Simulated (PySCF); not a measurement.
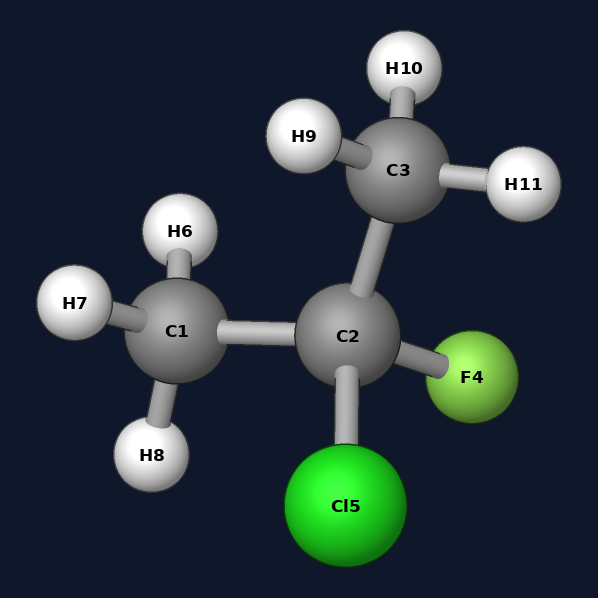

The questions are on isotropic NMR shieldings of the H atoms. Computed geometry: PBE0-D3(BJ)/def2-TZVP optimisation. No frequency run is at hand to confirm it as a minimum. Method: GIAO PBE0/pcSseg-2 NMR shielding, non-relativistic, gas phase (PySCF 2.14.0).

Give the isotropic NMR shieldings of the H atoms atom by atom.

```
atom  σ (ppm)
  H6    29.94
  H7    29.82
  H8    29.43
  H9    29.82
 H10    29.94
 H11    29.43
```

The PBE0/pcSseg-2 NMR shielding run behind this (11 atoms in its input) took 17 s of wall time on one thread of AMD EPYC 9R45, with a peak memory of 0.99 GiB. The host was shared with other jobs.
